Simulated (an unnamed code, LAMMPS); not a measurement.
# How settings change the result for rapidly quenched Si57Al14Cu29 (at. %) (111 atoms), part 3 of 4

One fixed geometry of rapidly quenched Si57Al14Cu29 (at. %) (111 atoms) is solved on a ladder of settings. A setting counts as converged where the r.m.s. difference of forces stays under 1 % of the r.m.s. force.

unnamed code; Kohn-Sham DFT, PBE, PAW (set soft_2), plane waves.

The cell: 63 Si, 16 Al and 32 Cu. The quench rate of 10 K/ps far exceeds what a furnace or splat quench reaches. The starting topology of bonds comes from the classical model. Only the Γ point is sampled in the main run, in a cell whose shortest periodic width is 12 Å.

So far. Step 8 (Functional r2SCAN (500 eV)): Forces differ from the reference by 60 meV/Å r.m.s., 9.7 % of their size; the pressure by -2.2 GPa. It took 66 s and 17 cycles; the reference's time can't be set against it, since the two runs asked for unlike analyses. Step 9 (Own harder PAW set (900 eV)): Forces differ from the reference by 0.97 meV/Å r.m.s., 0.16 % of their size. It took 1.8 min and 15 cycles; the reference's time can't be set against it, since the two runs asked for unlike analyses.

## Step 10: K-mesh 2×2×2

Large cells are often run on few k-points; this run checks whether the reference had enough.

This step: Kohn-Sham DFT, PBE, PAW (set soft_2), plane waves (unnamed code).

The input, input.yaml:

```yaml
crystal:
  lattice:
    - [12.19003, 0.0, 0.0]
    - [0.0, 12.19003, 0.0]
    - [0.0, 0.0, 12.19003]
  atoms:
    [... the 111 atom lines of step 3 ...]
kpoints:
  mp_grid: { grid: [2, 2, 2] }
hamiltonian:
  xc: pbe
scf:
  occupations: { method: gaussian, width: 0.05 }
output:
  forces: true
  stress: true
  populations: true
  dos:
    method: { smearing: { sigma: 0.15 } }
    de: 0.1
    projected: { site_lists: { Al: [Al], Cu: [Cu], Si: [Si] } }
  eigenvalues: true
```

Run with:

```sh
$ dft run input.yaml --threads 8 --pin off --max-ram 15872MiB --backend cpu --events-out ev --progress --plain --runs-dir out
```

Numbers of over 12 decimals in the logs are rounded to 6 here.

What it wrote:

```text
[...]
Crystal: 111 atoms, lattice volume = 1811.400 Å³
Basis set: ecut = 420 eV, 35513 PW (Γ), exchange–correlation on 180×180×180 points (8 copies of the dense FFT grid, shifted against one another)
Bands: 565, of which v1, the nominal top of the filled ones, is band 454 counted from 1 (453 counted from 0)
Symmetry: 1 space group operations
[...]
k-points: 8
[...]
SCF iter   1: F=—  HF=-260620.040173 eV  |F-HF|=—  |Δ(HF+E_count)|=         —  Δρ=3.39e-3  dr2=5.35e-1  ethr=1.77e-3  ⟨swp⟩=5.6  Hψ=17996  notcnv=0  defer=299
[...]
SCF iter  10: F=—  HF=-260620.010340 eV  |F-HF|=—  |Δ(HF+E_count)|=   1.37e-7  Δρ=2.98e-6  dr2=2.24e-7  ethr=1.14e-10  ⟨swp⟩=2.0  Hψ=7388  notcnv=0  defer=471
SCF iter  11: F=-260620.010340 eV  HF=-260620.010340 eV  |F-HF|=3.22e-8  |Δ(HF+E_count)|=   1.45e-8  Δρ=1.33e-6  dr2=3.93e-8  ethr=1.10e-11  ⟨swp⟩=10.4  Hψ=20511  notcnv=0
SCF 1 converged in 11 iterations: F = -260620.010340 eV  dr2 = 3.93e-8
[...]
SCF converged after 11 iterations
Free energy (F): -260620.010340 eV
[...]
Internal energy: -260619.952967 eV  (E = F + TS)
E sigma→0 (E₀):  -260619.981654 eV
Entropy (-TS):   -0.057373 eV (-0.517 meV/atom)
Fermi energy:    9.527444 eV
[...]
Σ components = -260620.010340   (vs F -260620.010340, Δ=0.00e0)
--- Forces (eV/Å), atoms counted from 1 ---
  atom   1  Si    -0.02698269     0.31301414     0.39714791
  atom   2  Si     0.60016797     0.20758451    -0.25397782
  atom   3  Si    -1.46298159     0.01061126    -0.04335731
  atom   4  Si    -0.23286342     0.06353329     0.55750239
[...]
atom 111  Cu    -0.71761423    -0.77957452    -0.01517716
  max |Σ_I F_I| component: 1.91e-5 eV/Å
--- Stress (GPa, compression-positive) ---
       -2.743145       0.474204       0.402941
        0.474204      -2.208209       0.014302
        0.402941       0.014302      -1.854151
  P = ⅓ Tr σ = -2.2685 GPa (-22.685 kbar)
--- Band table (eV; the first three rows and the last of 8) ---
[...]
--- Löwdin populations: 111 sites ---
  site symbol       q [e]
     0     Si      4.1497
     1     Si      4.4388
     2     Si      4.2878
[...]
110     Cu     18.3155
  spilling = 0.009132 (of n_electrons = 908.000000)
```

Wall time 4.8 min (8 threads of Arm Neoverse V2, shared host); peak memory 12 GiB; 37 min of CPU time.

The program notes that it cut back its work space to fit the memory limit.

Forces differ from the reference by 127 meV/Å r.m.s., 20 % of their size, far over a tolerance of 1 %; the energy by +2.6 meV/atom and the pressure by +0.13 GPa. It took 4.8 min and 11 cycles; the reference's time can't be set against it, since the two runs asked for unlike analyses. This is the tighter run, so the reference isn't converged in this setting (nor is this run shown to be).

## Step 11: Support functions medium

With localised support functions most steps grow linearly with size, though the diagonalisation grows faster unless the density matrix is cut; this run measures error and cost at this size.

This step: Kohn-Sham DFT, PBE, PAW (set soft_2), localised support functions (medium) (unnamed code).

input.yaml, the sections that differ from step 10:

```yaml
kpoints:
  mp_grid: { grid: [1, 1, 1] }
scf:
  occupations: { method: gaussian, width: 0.05 }
  eigensolver: { kind: { support_functions: { accuracy: medium } } }
  max_iter: 150
output:
  forces: true
  stress: true
  populations: true
  dos:
    method: { smearing: { sigma: 0.08 } }
    de: 0.1
    projected: { site_lists: { Al: [Al], Cu: [Cu], Si: [Si] } }
  eigenvalues: true
# crystal, hamiltonian: as in step 10
```

What it wrote:

```text
Warning: scf.eigensolver.kind.support_functions: disabling space-group detection — the functions' gradient is summed over unrotated k-points, so no spatial operation reduces the k-mesh or symmetrises the density; time reversal is kept, so that k and −k are solved as one point where they differ and the mesh holds both, and exact exchange and, on two spinor components, a DFT+U term hold to it where the run has them: [...]
settings of this run that can trade accuracy for cost: scf.eigensolver.kind.support_functions [...]
[...]
Crystal: 111 atoms, lattice volume = 1811.400 Å³
Basis set: ecut = 420 eV, 35513 PW (Γ), exchange–correlation on 180×180×180 points (8 copies of the dense FFT grid, shifted against one another)
Bands: 545, of which v1, the nominal top of the filled ones, is band 454 counted from 1 (453 counted from 0)
Symmetry: 1 space group operations
k-points: 1
[...]
SCF iter   1: F=—  HF=-260668.634986 eV  |F-HF|=—  |Δ(HF+E_count)|=         —  Δρ=2.65e-1  dr2=1.41e3  ethr=1.00e-1
[...]
SCF iter  14: F=—  HF=-260620.342497 eV  |F-HF|=—  |Δ(HF+E_count)|=   8.63e-3  Δρ=2.09e-5  dr2=6.42e-6  ethr=1.15e-9  κ⁻¹=3.8e-5(r=7)
SCF iter  15: F=-260620.349327 eV  HF=-260620.349328 eV  |F-HF|=1.34e-6  |Δ(HF+E_count)|=   6.83e-3  Δρ=9.05e-6  dr2=1.19e-6  ethr=7.07e-10
SCF 1 converged in 15 iterations: F = -260620.431257 eV  dr2 = 1.19e-6
[...]
output.dos: on the support functions the solved levels are converged up to 2.323 eV from the Fermi level, so that the curves end at 1.848 eV, below the run's highest bands: a larger scf.n_extra_bands or scf.max_iter (beside forces or a stress its default or more) can extend them
SCF converged after 15 iterations
Stability not checked: this state was not tested for a lower state beside it, because the mixer in use, unlike msr1, does not test its closes by its own steps (another_mixer; see scf.mixing.algorithm and scf.lower_state_search)
Free energy (F): -260620.431257 eV
[...]
Internal energy: -260620.368794 eV  (E = F + TS)
E sigma→0 (E₀):  -260620.400026 eV
Entropy (-TS):   -0.062463 eV (-0.563 meV/atom)
Fermi energy:    9.425404 eV
[...]
Σ components = -260620.431257   (vs F -260620.431257, Δ=0.00e0)
--- Forces (eV/Å), atoms counted from 1 ---
  atom   1  Si    -0.09222592     0.47914828     0.23833943
  atom   2  Si     0.37028374     0.29603266    -0.30719081
  atom   3  Si    -1.15319924    -0.08758128    -0.09501693
  atom   4  Si     0.00287463     0.03718276     0.74929331
[...]
atom 111  Cu    -0.72349857    -0.79251462    -0.12566308
  max |Σ_I F_I| component: 6.29e-3 eV/Å
--- Stress (GPa, compression-positive) ---
       -2.736099       0.404121       0.212056
        0.404121      -1.912121      -0.343762
        0.212056      -0.343764      -2.519730
  P = ⅓ Tr σ = -2.3893 GPa (-23.893 kbar)
--- Band table (eV) ---
[...]
--- Löwdin populations: 111 sites ---
  site symbol       q [e]
     0     Si      4.1511
     1     Si      4.4451
     2     Si      4.2956
[...]
110     Cu     18.3147
  spilling = 0.009199 (of n_electrons = 908.000000)
[...]
```

Elapsed: 1.7 min, on 8 threads; peak memory 3.3 GiB; 13 min of CPU time.

The program notes that the band table was not solved further than the SCF left it and it switched symmetry off.

Keys that differ from the reference: support_functions.accuracy = "medium" and scf.max_iter = 150.

Forces differ from the reference by 0.82 meV/Å r.m.s., 0.13 % of their size, well within a tolerance of 1 %; the energy by -1.2 meV/atom. It took 1.7 min and 15 cycles; the reference's time can't be set against it, since the two runs asked for unlike analyses.

## Step 12: Another setting: scf.n_extra_bands = 4

Changed here: scf.n_extra_bands = 4.

This step: Kohn-Sham DFT, PBE, PAW (set soft_2), plane waves (unnamed code).

input.yaml: that of step 11 with these lines changed.

```diff
@@ -13,4 +13,3 @@
   occupations: { method: gaussian, width: 0.05 }
-  eigensolver: { kind: { support_functions: { accuracy: medium } } }
-  max_iter: 150
+  n_extra_bands: 4
 output:
```

What it wrote:

```text
[...]
Crystal: 111 atoms, lattice volume = 1811.400 Å³
Basis set: ecut = 420 eV, 35513 PW (Γ), exchange–correlation on 180×180×180 points (8 copies of the dense FFT grid, shifted against one another)
Bands: 458, of which v1, the nominal top of the filled ones, is band 454 counted from 1 (453 counted from 0)
Symmetry: 1 space group operations
[...]
k-points: 1
[...]
SCF iter   1: F=—  HF=-260620.452151 eV  |F-HF|=—  |Δ(HF+E_count)|=         —  Δρ=4.97e-3  dr2=1.09e0  ethr=1.77e-3  ⟨swp⟩=5.0  Hψ=1930  notcnv=0
[...]
SCF iter  17: F=-260620.301419 eV  HF=-260620.301419 eV  |F-HF|=7.39e-9  |Δ(HF+E_count)|=   1.33e-8  Δρ=7.11e-7  dr2=1.27e-8  ethr=1.10e-11  ⟨swp⟩=2.0  Hψ=1502  notcnv=0
SCF 1 converged in 17 iterations: F = -260620.301419 eV  dr2 = 1.27e-8
[...]
SCF converged after 17 iterations
Free energy (F): -260620.301419 eV
[...]
Internal energy: -260620.238525 eV  (E = F + TS)
E sigma→0 (E₀):  -260620.269972 eV
Entropy (-TS):   -0.062894 eV (-0.567 meV/atom)
Fermi energy:    9.425746 eV
[...]
--- Forces (eV/Å), atoms counted from 1 ---
  atom   1  Si    -0.09188967     0.47891590     0.23832954
  atom   2  Si     0.36951020     0.29560152    -0.30792159
  atom   3  Si    -1.15121795    -0.08873635    -0.09457952
  atom   4  Si     0.00380269     0.03716977     0.74931273
  atom   5  Si     0.46121815    -0.25935428     0.28480446
  atom   6  Si     0.21570291     0.29484022     1.33399978
  atom   7  Si    -0.09853800    -0.74251480    -0.19983859
  atom   8  Si     0.16954638     0.29808020    -0.04875199
  atom   9  Si    -0.77039483    -1.03561585     0.49719637
  atom  10  Si    -0.60719723    -0.48455897    -0.69161005
  atom  11  Si     0.02622740     0.06226396     0.25713515
  atom  12  Si     0.17980623     0.47842796    -0.03851719
  atom  13  Si    -0.46766432    -0.08044884    -0.03685471
  atom  14  Si    -1.62649627    -2.08649252    -0.62750281
[...]
atom 110  Cu    -0.36789071    -0.29559070    -0.62735338
  atom 111  Cu    -0.72133637    -0.79155131    -0.12450804
  max |Σ_I F_I| component: 2.58e-5 eV/Å
--- Stress (GPa, compression-positive) ---
       -2.742848       0.403769       0.212703
        0.403769      -1.918416      -0.343124
        0.212703      -0.343124      -2.526296
  P = ⅓ Tr σ = -2.3959 GPa (-23.959 kbar)
--- Band table (eV) ---
[...]
--- Löwdin populations: 111 sites ---
  site symbol       q [e]
     0     Si      4.1511
     1     Si      4.4449
     2     Si      4.2955
[...]
110     Cu     18.3150
  spilling = 0.009193 (of n_electrons = 908.000000)
```

It took 30 s on 8 threads; peak memory 2.8 GiB.

Forces differ from the reference by 0.005 meV/Å r.m.s., 9.0e-4 % of their size, well within a tolerance of 1 %.

## Step 13: What each setting buys

Each row is set against the plane-wave reference (Kohn-Sham DFT, PBE, PAW (set soft_2), plane waves; r.m.s. force component 0.618 eV/Å). Energies are set beside the reference only for runs with its functional, potentials and electron count. The program adds a Pulay correction for the finite basis to its stress, so pressure follows the cutoff otherwise than in a code without one. Times are for 8 threads of Arm Neoverse V2, shared host. The reference's time includes grids, which some other runs skip.

```tsv
run	Δ force, r.m.s. (meV/Å)	share of r.m.s. force (%)	Δ energy (meV/atom)	Δ pressure (GPa)	cycles	time	host memory (GiB)
reference	-	-	-	-	11	29 s	3.0
accuracy high	0.006	0.001	0	0	15	33 s	3.0
dispersion D3(BJ)+ATM ‡	8.06	1.30	-	-3.34	11	27 s	3.0
cutoff 600 eV	0.287	0.0464	-1.04	-0.0024	12	43 s	4.5
cutoff 200 eV	122	19.7	4507	1.73	13	12 s	1.4
functional r2SCAN (500 eV)	60.2	9.74	-	-2.19	17	66 s	5.5
own harder PAW set (900 eV)	0.969	0.157	-	0.0147	15	1.8 min	8.1
k-mesh 2×2×2	127	20.5	2.62	0.127	11	4.8 min	12
support functions medium	0.818	0.132	-1.17	0.0066	15	1.7 min	3.3
scf.n_extra_bands = 4	0.005	9.0e-4	0	0	17	30 s	2.8
```

‡ The program warns that the dispersion model switches parameters near this geometry, so part of these differences may be an artefact.

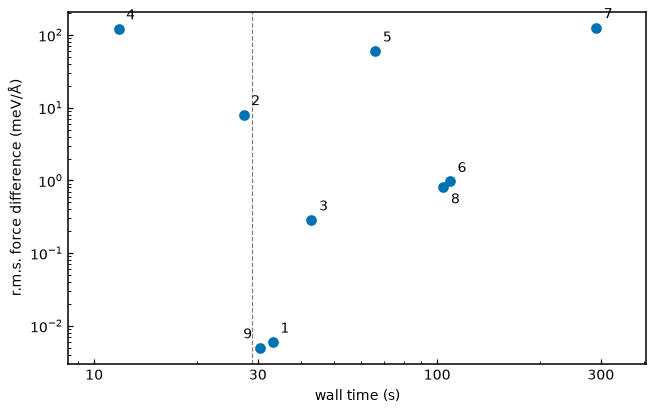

Force difference from the reference against wall time; the dashed line marks the reference's time. Points: 1 accuracy high; 2 dispersion D3(BJ)+ATM; 3 cutoff 600 eV; 4 cutoff 200 eV; 5 functional r2SCAN (500 eV); 6 own harder PAW set (900 eV); 7 k-mesh 2×2×2; 8 support functions medium; 9 scf.n_extra_bands = 4.

## Step 14: What the reference run shows

With the settings judged, the reference run is read for its physics.

Neighbours are counted within 3.02 Å (Si-Si), 3.08 Å (Si-Cu), 3.09 Å (Si-Al), 3.12 Å (Cu-Cu), 3.12 Å (Cu-Al), 3.12 Å (Al-Al), cutoffs set anew for this text.

Length of the force by element and coordination:

```tsv
element	coordination	atoms	mean length of the force (eV/Å)	spread	least	most
Al	all	16	0.999	0.687	0.147	2.85
Al	7	1	1.73	0	1.73	1.73
Al	8	6	0.824	0.422	0.147	1.47
Al	9	7	1.18	0.842	0.228	2.85
Al	10	2	0.529	0.264	0.265	0.793
Cu	all	32	0.812	0.595	0.210	3.06
Cu	6	3	1.48	0.708	0.684	2.41
Cu	7	17	0.813	0.630	0.299	3.06
Cu	8	8	0.664	0.393	0.210	1.40
Cu	9	3	0.641	0.196	0.39	0.868
Cu	10	1	0.472	0	0.472	0.472
Si	all	63	0.850	0.639	0.183	3.54
Si	5	1	1.58	0	1.58	1.58
Si	6	7	1.08	1.04	0.266	3.54
Si	7	16	1.13	0.697	0.367	2.72
Si	8	26	0.754	0.480	0.268	2.12
Si	9	9	0.583	0.221	0.386	0.961
Si	10	4	0.380	0.155	0.183	0.616
```

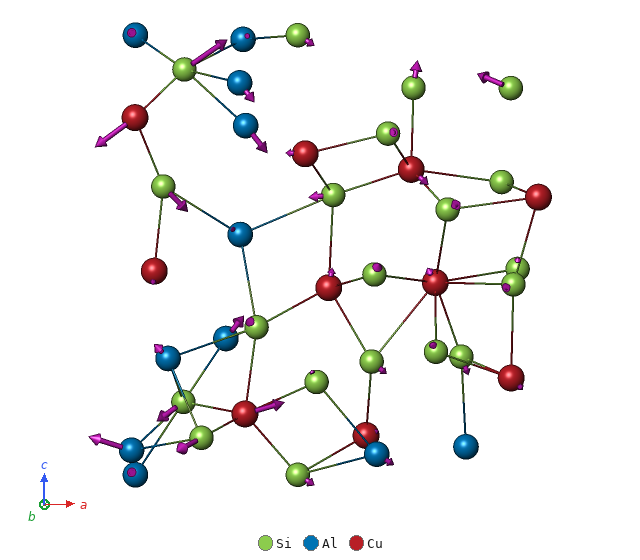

Forces as arrows; the longest in the cell is 3.54 eV/Å. Drawn is a slice 4 Å thick, seen along the normal of the ac plane. Bonds to atoms that aren't drawn are left out.

Löwdin charges by element and coordination (they lack the spilled electrons, 0.075 e an atom on average):

```tsv
element	coordination	atoms	mean charge (e)	spread	least	most
Al	all	16	0.0296	0.0782	-0.121	0.148
Al	7	1	0.0207	0	0.0207	0.0207
Al	8	6	0.0631	0.0359	9.0e-4	0.111
Al	9	7	-0.0269	0.0753	-0.121	0.119
Al	10	2	0.131	0.0166	0.115	0.148
Cu	all	32	0.654	0.0347	0.511	0.710
Cu	6	3	0.683	0.0144	0.671	0.703
Cu	7	17	0.651	0.0423	0.511	0.710
Cu	8	8	0.653	0.021	0.616	0.685
Cu	9	3	0.642	0.0177	0.626	0.667
Cu	10	1	0.657	0	0.657	0.657
Si	all	63	-0.207	0.0926	-0.445	-0.0254
Si	5	1	-0.311	0	-0.311	-0.311
Si	6	7	-0.183	0.076	-0.265	-0.0317
Si	7	16	-0.240	0.108	-0.445	-0.0624
Si	8	26	-0.204	0.0807	-0.390	-0.0254
Si	9	9	-0.190	0.100	-0.393	-0.0719
Si	10	4	-0.153	0.0364	-0.197	-0.0959
```

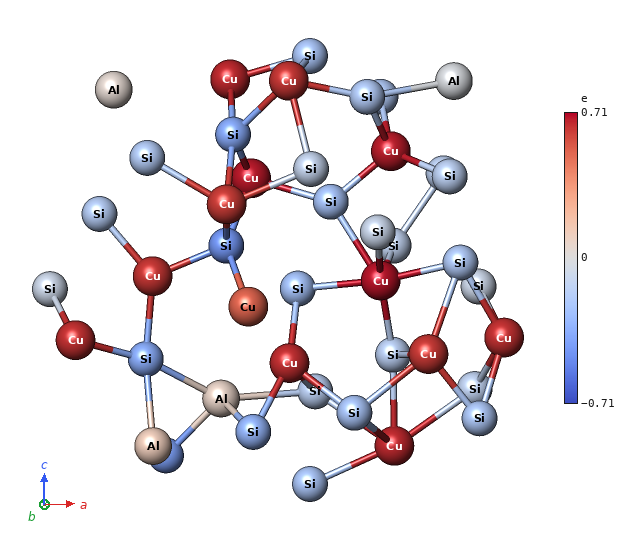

Atoms coloured by Löwdin charge. Drawn is a slice 4 Å thick, seen along the normal of the ac plane. Bonds to atoms that aren't drawn are left out.

Density of states as counts of states in windows of 1 eV (from the Fermi level), total and the larger projections:

```tsv
from (eV)	to (eV)	total	Cu d	Si p	Si s	Al p
-10	-9	21.4	0.4	5.2	10.5	2.0
-9	-8	22.3	1.3	5.2	12.1	1.8
-8	-7	34.2	3.2	8.6	17.8	2.2
-7	-6	28.9	3.7	10.2	9.0	2.0
-6	-5	34.8	9.7	14.9	3.6	2.3
-5	-4	111.7	73.5	26.9	3.9	3.5
-4	-3	188.2	159.6	17.7	3.5	3.4
-3	-2	76.6	39.2	22.4	6.8	3.6
-2	-1	56.7	12.9	26.8	7.0	4.2
-1	0	48.3	5.8	25.8	5.5	4.1
0	1	44.3	3.1	25.1	5.2	3.8
1	2	49.6	2.3	27.8	5.1	4.7
2	3	49.7	1.6	24.3	4.3	6.1
3	4	41.1	0.9	19.8	2.8	5.2
```

The curve was stored every 0.10 eV, coarse against its broadening of 0.08 eV, so these counts are rough.

Between -26 and -10 eV lie 29 more states.

The stored curve holds about 652 of the 908 electrons; the rest, give or take the few that broadening carries across the Fermi level, lie in deeper levels below its range.

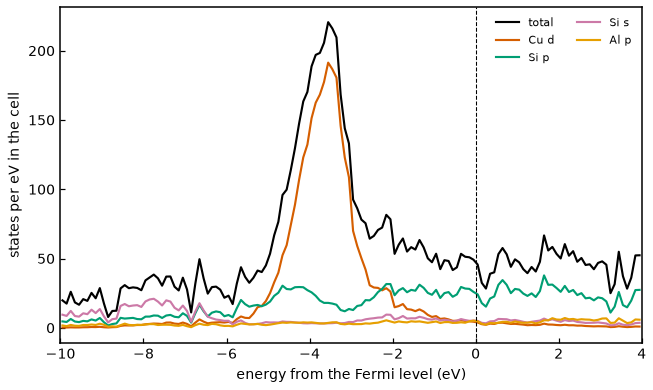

Total and projected density of states, with the broadening of the input.

The levels nearest the highest filled one (over half full), pooled over k-points and spins:

```tsv
level less the highest filled one (eV)	occupation
-0.187	2
-0.147	2
-0.122	2
-0.0872	2.00
-0.0317	1.87
0	1.46
0.041	0.589
0.0846	0.076
0.135	0.001
0.171	0
0.301	0
0.329	0
```

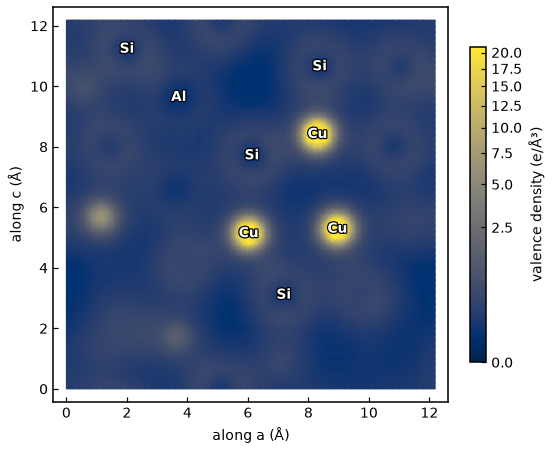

Valence density in the ac plane at fractional y = 0.147, with atoms of Si and Al and Cu within 0.2 Å of it. It is the smooth field of the valence electrons, not physical close to the nuclei. The colour scale is stretched toward low values.

[end of part 3 of 4]

[Logs are printed without paths, hosts, clocks, repeated set-up lines and the standing remarks that a program may print on its own settings, such as how far it seeks lower states.]

[Hosts, paths, dates, database ids (printed as entryN), source tags and the programs' standing remarks are cut or masked in the printed files.]
